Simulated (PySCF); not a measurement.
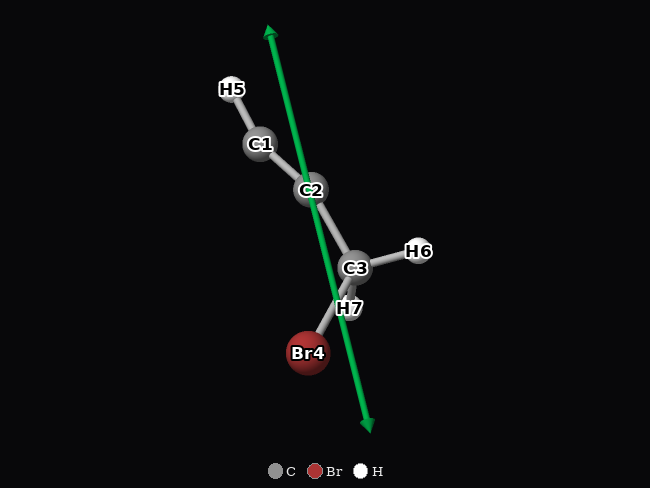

The double arrow shows the direction of the transition dipole to excited singlet state 4 (its length means nothing). Geometry: a frame of a GFN2-xTB molecular-dynamics simulation, not a minimum. Method: TDDFT PBE0/def2-SVPD, vertical, gas phase, core orbitals frozen in the response (PySCF 2.14.0).

### How is the transition polarised?

Close to the long direction C1···Br4.

### Where does the transition lie, and how strong is it?

6.04 eV (205 nm), oscillator strength 0.075, mainly HOMO−2 → LUMO (weight 0.58); transition dipole 1.81 D.

The TDDFT PBE0/def2-SVPD run behind this (7 atoms in its input) took 5.4 s of wall time on one thread of Intel Xeon Platinum 8581C, with a peak memory of 0.53 GiB. The host was shared, so the time is rough.
